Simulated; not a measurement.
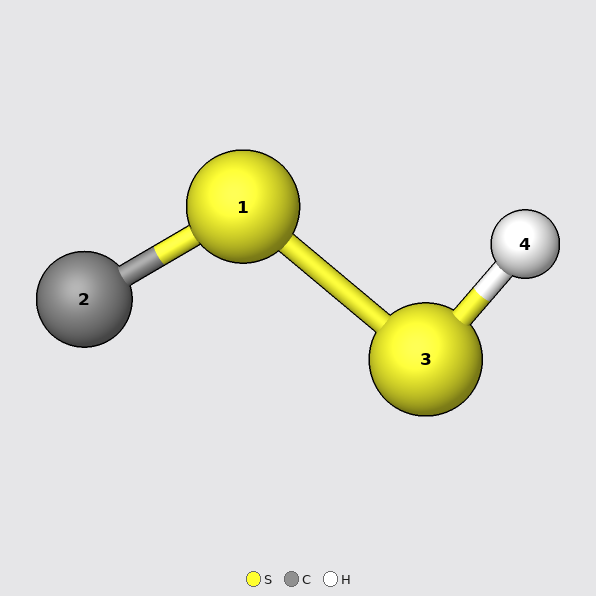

Atoms carry their numbers in the input. Charge +1, singlet. The geometry was computed by an optimisation with PBE0-D4/def2-TZVP. No frequency run is at hand to confirm it as a minimum.

Estimate the angles C2–S1–S3, S1–S3–H4.

| angle | degrees |
| --- | --- |
| C2–S1–S3 | 107.8 |
| S1–S3–H4 | 89.1 |

Run time: the PBE0-D4/def2-TZVP run behind this (4 atoms in its input) took 19 s of wall time on 2 threads of Intel Xeon Platinum 8259CL. The host was shared with other jobs. The program was a development build.
